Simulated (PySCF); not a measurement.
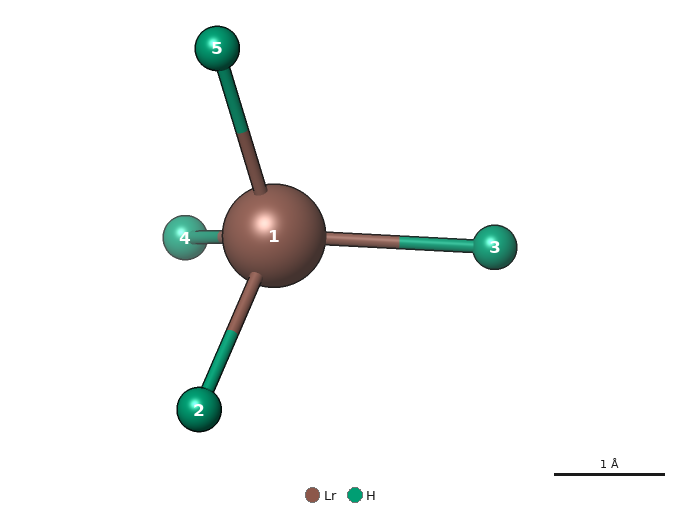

Orthographic view. Depth is shown by fading: the farther an atom, the more it takes the colour of the background. The species has charge −1 and is a spin singlet. The geometry was computed by an optimisation with PBE0/RSC97/def2-TZVP with core potentials.

Give the geometry as a Z-matrix, atoms in numerical order, with these reference atoms: 2 to 1; 3 to 1, 2; 4 to 1, 3, 2; 5 to 1, 4, 3.

```
Lr 
H    1   2.030
H    1   2.030   2   109.5
H    1   2.030   3   109.5   2  -120.0
H    1   2.030   4   109.5   3   120.0
```

The search tried a few shapes and spins; others may lie lower.

The run behind this (5 atoms in its input) took 21 s on 4 threads (processor not recorded).
